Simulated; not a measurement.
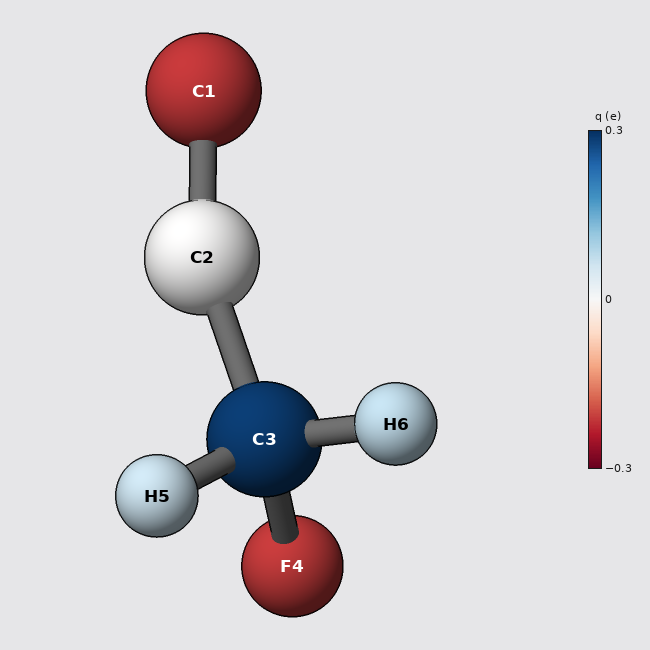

Atoms are coloured by their Mulliken charges. The species is neutral and a spin doublet. Computed geometry: PBE-D4/def2-SVP optimisation. No frequency run is at hand to confirm it as a minimum. Level of theory: UKS PBE-D4/def2-SVP.

Which atom carries the highest charge (most positive or least negative)?

Answer. C3 (0.28 e).

And the lowest?

Answer. C1, F4 (−0.21 e).

Give the Mulliken charges atom by atom.

| atom | value (e) |
| --- | --- |
| C1 | −0.21 |
| C2 | 0.00 |
| C3 | 0.28 |
| F4 | −0.21 |
| H5 | 0.07 |
| H6 | 0.07 |

Mulliken values depend strongly on the basis set and can even reverse the polarity of a bond.

Timing: the run behind this (6 atoms in its input) took 28 s of wall time on 2 threads of Arm Neoverse V2. The host was shared with other jobs. The program was a development build.
